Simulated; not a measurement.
## Stack of 1T-CdCl2 under 1T-MgBr2, shifted by a third of the diagonal in a perpendicular field

What dipole does a perpendicular field induce in the stack of 1T-CdCl2 under 1T-MgBr2, shifted by a third of the diagonal, and does the gap follow? A positive field points along +c.

Method: plane-wave DFT, PBE-D3(BJ), built-in PAW.

## 1. The starting structure

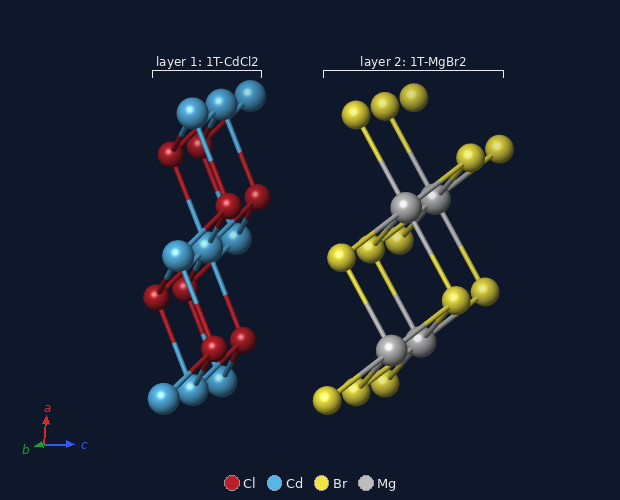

The cell as given, from the side, with the c axis across the page (chlorine red, cadmium blue, bromine yellow, magnesium light grey). 2×2×1 cells are drawn. Bonds to atoms that aren't drawn are left out. Some periodic images of atoms are drawn too.

The cell holds 6 atoms: 2 Cl, 1 Cd, 2 Br and 1 Mg. Cell: a = 3.895 Å, b = 3.895 Å, c = 45.815 Å, α = 90.0°, β = 90.0°, γ = 120.0°. Regions: layer 1: 1T-CdCl2, 3 atoms (2 Cl and 1 Cd); layer 2: 1T-MgBr2, 3 atoms (2 Br and 1 Mg). Vacuum lies along c.

## 2. Relaxing the slab

The starting cell is a guess, so the in-plane lattice and the atoms are relaxed first, with the slab cut off from its images along the normal.

The input, input.yaml:

```yaml
crystal:
  lattice:
    - [3.895, 0.0, 0.0]
    - [-1.9475, 3.3731689477, 0.0]
    - [0.0, 0.0, 45.8150667475]
  atoms:
    - { symbol: Cl, position: [0.6666666667, 0.3333333333, 0.419076111] }
    - { symbol: Cd, position: [0.0, 0.0, 0.4385986668] }
    - { symbol: Cl, position: [0.3333333333, 0.6666666667, 0.4581212224] }
    - { symbol: Br, position: [0.0, 0.0, 0.5268758969] }
    - { symbol: Mg, position: [0.3333333333, 0.6666666667, 0.5538998929] }
    - { symbol: Br, position: [0.6666666667, 0.3333333333, 0.580923889] }
  periodic: [true, true, false]
kpoints:
  mp_grid: { grid: [12, 12, 1] }
hamiltonian:
  xc: pbe
  dispersion: d3bj
scf:
  occupations: { method: fermi_dirac, width: 0.05 }
  convergence: { dr2_threshold: 1.0e-09 }
relax:
  f_tol: 0.004
  max_steps: 90
  cell: {}
output:
  write_potential: true
  write_density: true
  volumetric_format: npy
```

The run is started by

```console
dft run input.yaml --threads 2 --pin off --max-ram 3072MiB --backend cpu --events-out ev --progress --plain --runs-dir out
```

Numbers of over 12 decimals in the logs are rounded to 6 here.

The program printed:

```text
Warning: relax.cell: scf.convergence.dr2_threshold = 1e-9 eV is looser than the 1.9783401431e-10 eV advised for a relaxation that steers and ends on the stress (1e-10 eV for each atom of the cell: 6, times the square of relax.cell.stress_2d_tol = 0.05 N/m over 17.4 Å (the atoms' height at the walk's start and 5 Å past either face), 2.871e-2 GPa, over a crystal's default 0.05). What an SCF threshold leaves in a stress goes as its square root, and in the free energy as the threshold itself, and one threshold admits the most on a small cell: [figures from the program's tests cut] Set scf.convergence.dr2_threshold to 1.9783401431e-10 eV or tighter. [rest of the remark cut]
Engine: dft, x86_64-unknown-linux-gnu
Pseudopotentials: kind: paw
Pseudopotential: Cl, paw, valence charge 7, recommended cutoff 420 eV (normal), Cl.paw
Pseudopotential: Cd, paw, valence charge 20, recommended cutoff 420 eV (normal), Cd.paw
Pseudopotential: Br, paw, valence charge 7, recommended cutoff 420 eV (normal), Br.paw
Pseudopotential: Mg, paw, valence charge 10, recommended cutoff 420 eV (normal), Mg.paw
Functional definition: PBE
  parameter kappa = 0.804
  parameter beta = 0.066725
  exchange = pbe_x(kappa = kappa, mu = beta*pi^2/3)
  correlation = pbe_c(beta = beta)
Crystal: 6 atoms, lattice volume = 601.941 Å³
Basis set: ecut = 420 eV, 11877 PW (Γ), exchange–correlation on 54×54×640 points (8 copies of the dense FFT grid, shifted against one another)
Bands: 35, of which v1, the nominal top of the filled ones, is band 29 counted from 1 (28 counted from 0)
Symmetry: 6 space group operations
Space group: P3m1 (ITA 156), of the structure as read, at distance tolerance 8.4e-5 Å
k-points: 19 of 144 (time reversal used)
Non-local potential: Cl, projectors of the file, l = 0: 2, l = 1: 2, l = 2: 2
Non-local potential: Cd, projectors of the file, l = 0: 3, l = 1: 2, l = 2: 2, l = 3: 1
Non-local potential: Br, projectors of the file, l = 0: 2, l = 1: 2, l = 2: 2
Non-local potential: Mg, projectors of the file, l = 0: 3, l = 1: 2, l = 2: 1
PAW form: soft (Blöchl's): semilocal exchange-correlation on the pseudo side does not see the compensation charge
PAW one-centre angular grid: Cl, 110 points (default); XC on 64 Gauss nodes
PAW one-centre angular grid: Cd, 590 points (default); XC on 64 Gauss nodes
PAW one-centre angular grid: Br, 110 points (default); XC on 64 Gauss nodes
PAW one-centre angular grid: Mg, 110 points (default); XC on 64 Gauss nodes
Initial density: superposition of atomic densities (neutral atoms: chi_scale 0, normalization atom), corrected by the library's trained network
Initial wavefunctions: pseudopotential atomic-orbital guess
Functional: x = pbe(κ = 0.804, μ = 0.219515), c = pbe(β = 0.066725)
SCF iter   1: F=—  HF=-17910.296392 eV  |F-HF|=—  |Δ(HF+E_count)|=         —  Δρ=5.98e-4  dr2=5.79e-3  ethr=1.77e-3  ⟨swp⟩=20.1  Hψ=5747  notcnv=0
preconditioner: auto → Resta (q_TF=auto, 1.847 Å⁻¹)  ε∞=1.6  [insulator: Δε(μ)=3.940 eV  Ē_g=12.247 eV  σ=0.050 eV  W_gap=1.00  n_scr=26 (ndim 8)  ℏωp=9.8 eV  f_vac=0.760  D(μ)=0.00/eV (n_scr^D=0)  ε∞_Penn≈1.6  vacuum switching on, ρ_ref=1.1e-2 e/Å³]
SCF iter   2: F=—  HF=-17910.296025 eV  |F-HF|=—  |Δ(HF+E_count)|=   3.67e-4  Δρ=3.12e-4  dr2=7.82e-4  ethr=9.98e-6  ⟨swp⟩=3.7  Hψ=2010  notcnv=0  defer=33
SCF iter   3: F=—  HF=-17910.296018 eV  |F-HF|=—  |Δ(HF+E_count)|=   6.55e-6  Δρ=1.40e-4  dr2=1.40e-4  ethr=1.35e-6  ⟨swp⟩=3.1  Hψ=1181  notcnv=0  defer=33
SCF iter   4: F=—  HF=-17910.296129 eV  |F-HF|=—  |Δ(HF+E_count)|=   1.11e-4  Δρ=3.86e-5  dr2=1.26e-5  ethr=2.41e-7  ⟨swp⟩=3.2  Hψ=1353  notcnv=0  defer=33
SCF iter   5: F=—  HF=-17910.296133 eV  |F-HF|=—  |Δ(HF+E_count)|=   3.47e-6  Δρ=1.33e-5  dr2=1.04e-6  ethr=2.18e-8  ⟨swp⟩=2.9  Hψ=1234  notcnv=0  defer=33
SCF iter   6: F=—  HF=-17910.296219 eV  |F-HF|=—  |Δ(HF+E_count)|=   8.62e-5  Δρ=3.98e-6  dr2=2.27e-7  ethr=1.79e-9  ⟨swp⟩=3.2  Hψ=1430  notcnv=0  defer=33
SCF iter   7: F=—  HF=-17910.296219 eV  |F-HF|=—  |Δ(HF+E_count)|=   4.49e-8  Δρ=1.55e-6  dr2=1.95e-8  ethr=3.92e-10  ⟨swp⟩=2.4  Hψ=1088  notcnv=0  defer=33
SCF iter   8: F=—  HF=-17910.296219 eV  |F-HF|=—  |Δ(HF+E_count)|=   4.31e-8  Δρ=4.95e-7  dr2=1.46e-9  ethr=3.37e-11  ⟨swp⟩=3.5  Hψ=1500  notcnv=0  defer=33
SCF iter   9: F=-17910.296219 eV  HF=-17910.296219 eV  |F-HF|=5.75e-10  |Δ(HF+E_count)|=   8.86e-9  Δρ=1.50e-7  dr2=1.02e-10  ethr=1.72e-12  ⟨swp⟩=11.7  Hψ=5257  notcnv=0
SCF 1 converged in 9 iterations: F = -17910.296219 eV  dr2 = 1.02e-10
  greatest PAW one-centre occupation: 1.000 electrons in one spin orbital (limit 2), on the Cd atom at site 1 (counted from 0), in its partial waves of l = 0
relax step   1: F+E_penalty+E_count = -17910.29621909 eV  Δ(F+E_penalty+E_count) = +0.000e0 eV  max|allowed force component| = 4.061e0 eV/Å  Δτ_max = 0.0000 Å  P = +17.102 N/m  Ω = 601.941 Å³  fix = [c, alpha, beta]  reactions: c +0.000 N/m  (9 SCF iters, accepted)
Crystal: 6 atoms, lattice volume = 611.814 Å³
Basis set: ecut = 420 eV, 12117 PW (Γ), exchange–correlation on 54×54×640 points (8 copies of the dense FFT grid, shifted against one another)
Initial density: handed on by an earlier stage of this run
Initial wavefunctions: those handed on with the density
iter 1 solved again at ethr=1.13e-4 eV; its pass at ethr=3.10e-3 eV (dr2=6.58e-2 eV) is discarded
SCF iter   1: F=—  HF=-17911.903375 eV  |F-HF|=—  |Δ(HF+E_count)|=         —  Δρ=3.02e-3  dr2=6.54e-2  ethr=1.13e-4  ⟨swp⟩=3.3  Hψ=5027  notcnv=0
preconditioner: auto → Resta (q_TF=auto, 1.842 Å⁻¹)  ε∞=1.7  [insulator: Δε(μ)=4.053 eV  Ē_g=12.027 eV  σ=0.050 eV  W_gap=1.00  n_scr=26 (ndim 8)  ℏωp=9.7 eV  f_vac=0.755  D(μ)=0.00/eV (n_scr^D=0)  ε∞_Penn≈1.7  vacuum switching on, ρ_ref=1.0e-2 e/Å³]
SCF iter   2: F=—  HF=-17911.885410 eV  |F-HF|=—  |Δ(HF+E_count)|=   1.80e-2  Δρ=1.42e-3  dr2=5.66e-3  ethr=1.13e-4  ⟨swp⟩=3.2  Hψ=1150  notcnv=0
SCF iter   3: F=—  HF=-17911.884563 eV  |F-HF|=—  |Δ(HF+E_count)|=   8.47e-4  Δρ=4.78e-4  dr2=7.06e-4  ethr=9.76e-6  ⟨swp⟩=2.3  Hψ=1123  notcnv=0
SCF iter   4: F=—  HF=-17911.884643 eV  |F-HF|=—  |Δ(HF+E_count)|=   7.98e-5  Δρ=7.55e-5  dr2=4.40e-5  ethr=1.22e-6  ⟨swp⟩=3.4  Hψ=1354  notcnv=0
SCF iter   5: F=—  HF=-17911.884650 eV  |F-HF|=—  |Δ(HF+E_count)|=   6.71e-6  Δρ=3.30e-5  dr2=7.29e-6  ethr=7.59e-8  ⟨swp⟩=2.8  Hψ=1277  notcnv=0
SCF iter   6: F=—  HF=-17911.884649 eV  |F-HF|=—  |Δ(HF+E_count)|=   1.07e-6  Δρ=1.26e-5  dr2=1.44e-6  ethr=1.26e-8  ⟨swp⟩=2.9  Hψ=1174  notcnv=0
[...]
relax step   4: F+E_penalty+E_count = -17912.60448208 eV  Δ(F+E_penalty+E_count) = -1.536e-1 eV  max|allowed force component| = 2.895e-1 eV/Å  Δτ_max = 0.1939 Å  P = -0.392 N/m  Ω = 610.710 Å³  energy of the carried Pulay correction = -2.937e-4 eV  fix = [c, alpha, beta]  reactions: c -0.000 N/m  (9 SCF iters, accepted)
[...]
relax step   5: F+E_penalty+E_count = -17912.66944601 eV  Δ(F+E_penalty+E_count) = -6.496e-2 eV  max|allowed force component| = 7.763e-2 eV/Å  Δτ_max = 0.1925 Å  P = -0.867 N/m  Ω = 603.464 Å³  energy of the carried Pulay correction = -5.131e-5 eV  fix = [c, alpha, beta]  reactions: c -0.000 N/m  (10 SCF iters, accepted)
[...]
relax step   6: F+E_penalty+E_count = -17912.69157998 eV  Δ(F+E_penalty+E_count) = -2.213e-2 eV  max|allowed force component| = 1.134e-1 eV/Å  Δτ_max = 0.1540 Å  P = -0.729 N/m  Ω = 589.416 Å³  energy of the carried Pulay correction = +4.270e-4 eV  fix = [c, alpha, beta]  reactions: c -0.000 N/m  (9 SCF iters, accepted)
[...]
relax step   7: F+E_penalty+E_count = -17912.69530922 eV  Δ(F+E_penalty+E_count) = -3.729e-3 eV  max|allowed force component| = 1.067e-1 eV/Å  Δτ_max = 0.1034 Å  P = +0.458 N/m  Ω = 582.229 Å³  energy of the carried Pulay correction = +6.760e-4 eV  fix = [c, alpha, beta]  reactions: c +0.000 N/m  (9 SCF iters, accepted)
[...]
relax step   8: F+E_penalty+E_count = -17912.69851413 eV  Δ(F+E_penalty+E_count) = -3.205e-3 eV  max|allowed force component| = 5.860e-3 eV/Å  Δτ_max = 0.0342 Å  P = +0.003 N/m  Ω = 583.626 Å³  energy of the carried Pulay correction = +6.274e-4 eV  fix = [c, alpha, beta]  reactions: c +0.000 N/m  (8 SCF iters, accepted)
[...]
relax step   9: F+E_penalty+E_count = -17912.69853693 eV  Δ(F+E_penalty+E_count) = -2.280e-5 eV  max|allowed force component| = 1.978e-3 eV/Å  Δτ_max = 0.0063 Å  P = -0.017 N/m  Ω = 583.890 Å³  energy of the carried Pulay correction = +6.182e-4 eV  fix = [c, alpha, beta]  reactions: c -0.000 N/m  (7 SCF iters, accepted)
Initial wavefunctions: pseudopotential atomic-orbital guess (no wavefunctions were taken with the density)
iter 1 solved again at ethr=2.35e-6 eV; its pass at ethr=3.10e-3 eV (dr2=1.36e-3 eV) is discarded
SCF iter   1: F=—  HF=-17912.697885 eV  |F-HF|=—  |Δ(HF+E_count)|=         —  Δρ=2.17e-5  dr2=4.68e-7  ethr=2.35e-6  ⟨swp⟩=4.5  Hψ=7548  notcnv=0
eigensolver tolerance schedule: the retry pair's looser diagonalisation over-reported the residual by 2912.86 of it (diagonalisation noise at an unbounded share of the residual, at the tolerance the schedule requests for it); recorded, not acted on — ethr = c·dr2/N_el stays at c = 1.0e-1
SCF iter   2: F=—  HF=-17912.697986 eV  |F-HF|=—  |Δ(HF+E_count)|=   1.00e-4  Δρ=1.00e-5  dr2=1.23e-7  ethr=8.06e-10  ⟨swp⟩=4.9  Hψ=2300  notcnv=0
SCF iter   3: F=—  HF=-17912.697986 eV  |F-HF|=—  |Δ(HF+E_count)|=   1.27e-7  Δρ=3.05e-6  dr2=1.26e-8  ethr=2.11e-10  ⟨swp⟩=2.2  Hψ=1124  notcnv=0
SCF iter   4: F=—  HF=-17912.697986 eV  |F-HF|=—  |Δ(HF+E_count)|=   1.15e-8  Δρ=4.42e-7  dr2=1.03e-9  ethr=2.18e-11  ⟨swp⟩=3.0  Hψ=1536  notcnv=0
SCF iter   5: F=-17912.697986 eV  HF=-17912.697986 eV  |F-HF|=1.96e-10  |Δ(HF+E_count)|=  5.46e-11  Δρ=1.77e-7  dr2=7.45e-11  ethr=1.72e-12  ⟨swp⟩=18.6  Hψ=5659  notcnv=0
SCF 10 converged in 5 iterations: F = -17912.697986 eV  dr2 = 7.45e-11
relax step  10: F+E_penalty+E_count = -17912.69798580 eV  Δ(F+E_penalty+E_count) = +5.511e-4 eV  max|allowed force component| = 1.965e-3 eV/Å  Δτ_max = 0.0000 Å  P = -0.019 N/m  Ω = 583.890 Å³  fix = [c, alpha, beta]  reactions: c -0.000 N/m  stress off target by 1.92e-2 N/m on what of the cell is left free  SCF on the basis re-selected at this cell (its energy is not comparable with the rows above)  (5 SCF iters)
basis re-selected at this cell: Δ(F+E_penalty+E_count) = +5.511e-4 eV, ΔP = -0.002 N/m vs the last step (what re-selecting the basis moved, of the pressure what is left beyond the Pulay correction that the steps carried, after the strain that the cell walked since its last selection, with what the two solves' SCF thresholds leave and, on support functions, any second-order correction that the steps lacked; it is no m [...]
WARN: The output density's exchange-correlation potential varies sharply where the density is thin. Do not read a vacuum level from v_tot or v_xc, or from such a field of the output density. On a cell that repeats whose density bears no net charge and no dipole along the vacuum's axis use v_es (v_loc + v_h of the components); under efield.dipole_correction with no amplitude use v_es + v_field, which holds any externa [...]
SCF converged after 5 iterations
Free energy (F): -17912.697986 eV
Harris-Foulkes:  -17912.697986 eV  (|F-HF|=1.96e-10)
Internal energy: -17912.697986 eV  (E = F + TS)
E sigma→0 (E₀):  -17912.697986 eV
Fermi energy:    -5.622742 eV
--- Per-component energies (eV) ---
  E_band       = -1607.061965
  E_kinetic    = 1170.460095
  E_local      = -192967.799668  (includes V_loc(G=0)·N_el)
  E_nonlocal   = 328.620479
  E_hartree    = 95580.305452
  E_xc         = -948.798708
  E_vxc        = -709.933676  (∫ρ·V_xc dr)
  E_paw        = -10189.870789  (= ΣΔE_a)
  E_vpaw       = -589.019840  (= ΣTr[D̂ρ^β])
  E_aug_tail   = 0.000187  (compensation charges beyond the density's cutoff)
  E_ewald      = 89115.677898
  E_disp       = -1.292930  (pairwise vdW)
  E_smearing   = -0.000000  (= −TS)
  E_closure    = -0.000000  (closes the sum)
  Σ components = -17912.697986   (vs F -17912.697986, Δ=0.00e0)
--- Forces (eV/Å), atoms counted from 1 ---
  atom   1  Cl     0.00000000    -0.00000000     0.00112757
  atom   2  Cd     0.00000000    -0.00000000     0.00053303
  atom   3  Cl     0.00000000     0.00000000    -0.00048346
  atom   4  Br     0.00000000    -0.00000000     0.00091512
  atom   5  Mg     0.00000000     0.00000000    -0.00196517
  atom   6  Br    -0.00000000     0.00000000    -0.00012768
  max |Σ_I F_I| component: 5.85e-7 eV/Å
--- 2D stress c σ (N/m, compression-positive) ---
       -0.019247      -0.000000       0.000000
        0.000000      -0.019247       0.000000
        0.000000       0.000000      -0.000000
  P = ½ c Tr σ = -0.0192 N/m
--- Band table (eV; the first three rows and the last of 19) ---
  k-point 0: bands = [... 25 lower, -7.6990, -7.6990, -7.3792, -7.3792, -3.9663, -2.3809, -1.6515 (-1.6515°), -1.2790 (-1.2790°), ... 2 higher]
  k-point 1: bands = [... 25 lower, -7.7662, -7.6839, -7.5755, -7.3994, -3.7774, -2.1248, -1.4134 (-1.4134°), -0.9932 (-0.9932°), ... 2 higher]
  k-point 2: bands = [... 25 lower, -8.0303, -7.9235, -7.6440, -7.4674, -3.3655, -1.5825 (-1.5825°), -0.8926 (-0.8926°), -0.4750 (-0.4750°), ... 2 higher]
  k-point 18: bands = [... 25 lower, -8.2986, -8.2750, -8.0127, -7.9941, -2.6201, -0.9726, 0.3146, 0.5128, ... 2 higher]
  ° read free of the cell's end (the report's vacuum.weakly_bound_levels)
--- Relaxed structure (9 steps of the walk, 9 accepted, 1 SCFs on fresh bases) ---
  F+E_penalty+E_count = -17912.69798580 eV   max|allowed force component| = 1.965e-3 eV/Å   (the final SCF, on the basis selected at the relaxed cell)
  cell:  # Å, volume = 583.8899 Å³
    - [3.836154, -4.355488742175871e-18, 0]
    - [-1.918077, 3.322207, 0]
    - [0, 0, 45.8150667475]
  atoms:
    - { symbol: Cl, position: [0.666667, 0.333333, 0.397652] }
    - { symbol: Cd, position: [7.871966174068213e-18, 0, 0.429557] }
    - { symbol: Cl, position: [0.333333, 0.666667, 0.461298] }
    - { symbol: Br, position: [-2.7819020207501757e-18, 0, 0.530071] }
    - { symbol: Mg, position: [0.333333, 0.666667, 0.562963] }
    - { symbol: Br, position: [0.666667, 0.333333, 0.595955] }
```

The job ended after 7.2 min (2 threads of Intel Xeon at 2.50GHz (Skylake/Cascade Lake), shared host; peak memory 0.93 GiB; 14 min of CPU time).

Relaxation path:

```csv
step,energy less that of the first step (eV),largest force component (eV/Å),volume (Å³)
1,0.0000,4.0613,601.94
2,-1.5885,2.1629,611.81
3,-2.1547,0.9020,612.86
4,-2.3083,0.2895,610.71
5,-2.3732,0.0776,603.46
6,-2.3954,0.1134,589.42
7,-2.3991,0.1067,582.23
8,-2.4023,0.0059,583.63
9,-2.4023,0.0020,583.89
10*,-2.4018,0.0020,583.89
```

Relaxation steps marked * repeat the geometry before them on a plane-wave basis chosen anew for their cell, so energy and pressure can jump there.

Forces are held to the 6 operations that the run works with; a distortion that breaks them can't arise in this run.

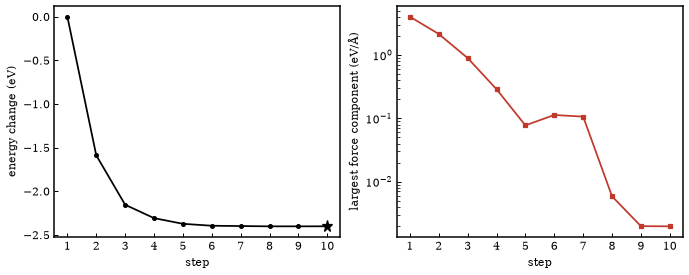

Energy and largest force along the relaxation. Stars mark steps on a basis chosen anew.

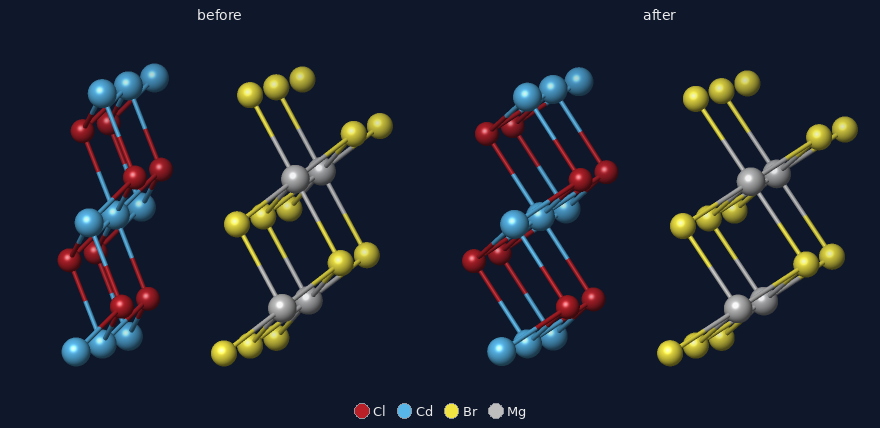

Before and after, at one scale. Bonds to atoms that aren't drawn are left out.

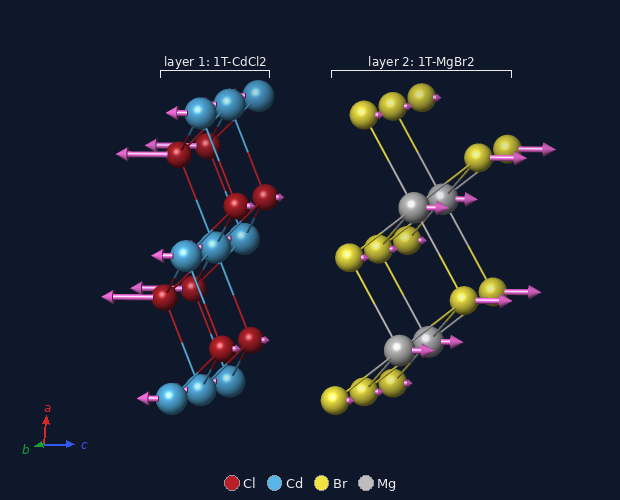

Displacements in the relaxation, exaggerated, measured against the changing cell; the longest in the cell stands for 0.98 Å. Bonds to atoms that aren't drawn are left out. 2×2×1 cells are drawn. Some periodic images of atoms are drawn too.

```
cell as run  before  after  change
      a (Å)   3.895  3.836  -1.5 %
      b (Å)   3.895  3.836  -1.5 %
```

The atoms that moved most (Å, along periodic axes as changes of fractional coordinates times the final cell, across vacuum about the mean position):

```csv
atom,dx,dy,dz,length
Cl1,0.000,0.000,-0.982,0.982
Br6,0.000,0.000,0.689,0.689
Mg5,0.000,0.000,0.415,0.415
Cd2,0.000,0.000,-0.414,0.414
Br4,0.000,0.000,0.146,0.146
Cl3,0.000,0.000,0.146,0.146
```

The relaxed structure:

```cif
data_structure
_symmetry_space_group_name_H-M 'P 1'
_symmetry_Int_Tables_number 1
_cell_length_a 3.8362
_cell_length_b 3.8362
_cell_length_c 45.8151
_cell_angle_alpha 90.000
_cell_angle_beta 90.000
_cell_angle_gamma 120.000
_cell_volume 583.89
loop_
_atom_site_label
_atom_site_type_symbol
_atom_site_fract_x
_atom_site_fract_y
_atom_site_fract_z
_atom_site_occupancy
Cl1 Cl 0.66667 0.33333 0.39765 1
Cd2 Cd 0.00000 0.00000 0.42956 1
Cl3 Cl 0.33333 0.66667 0.46130 1
Br4 Br 0.00000 0.00000 0.53007 1
Mg5 Mg 0.33333 0.66667 0.56296 1
Br6 Br 0.66667 0.33333 0.59596 1
```

Numbers from this step:

```yaml
gap_on_the_k_mesh: 3.413 eV
```

The lattice constant a goes from 3.895 to 3.836 Å.

(Continued in part 2 of 2.)

[Logs are printed without paths, hosts, clocks, repeated set-up lines and the standing remarks that a program may print on its own settings, such as how far it seeks lower states.]

[Hosts, paths, dates, database ids (printed as entryN), source tags and the programs' standing remarks are cut or masked in the printed files.]

[Maps of the electrostatic potential energy from the program leave out the sawtooth potential of an applied field or a dipole correction, so their vacuum need not be flat; planar profiles and work functions include it.]
